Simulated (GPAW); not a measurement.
# Transmission: Pd chain with one Cu atom in line

The transmission of a Pd chain with one Cu atom in line, at zero bias (PBE in GPAW, DZP basis). The grey steps count the channels that the perfect lead has open at each energy, the most that could pass. Both spins are treated alike.

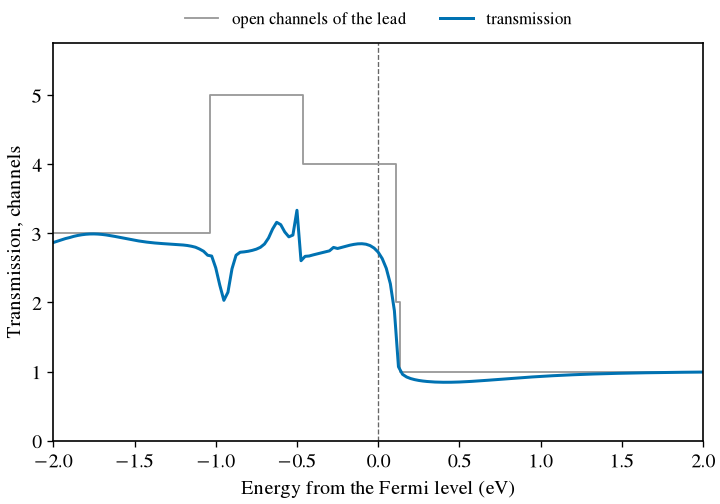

At the Fermi level the lead offers four channels for each spin, of which 2.73 get through. That makes a conductance of 2.73 G₀ (G₀ = 2e²/h) at low temperature; averaged over the energies that count at 300 K it is 2.65 G₀. Within this window the smallest share passes near −0.9 eV: 2.0 of five channels. From 1.2 to 2.0 eV over 95 % of what the lead offers passes. The leads are straight, evenly spaced chains, which a free chain of such atoms needn't be.

Unless a measurement is named, the values are calculated.

The run (GPAW, transmission, PBE, LCAO, CuPd16, 17 atoms, k-mesh 1×1×2, basis dzp, transverse mesh 1×1) took 5 min on 1 thread of Arm Neoverse V2, shared host.
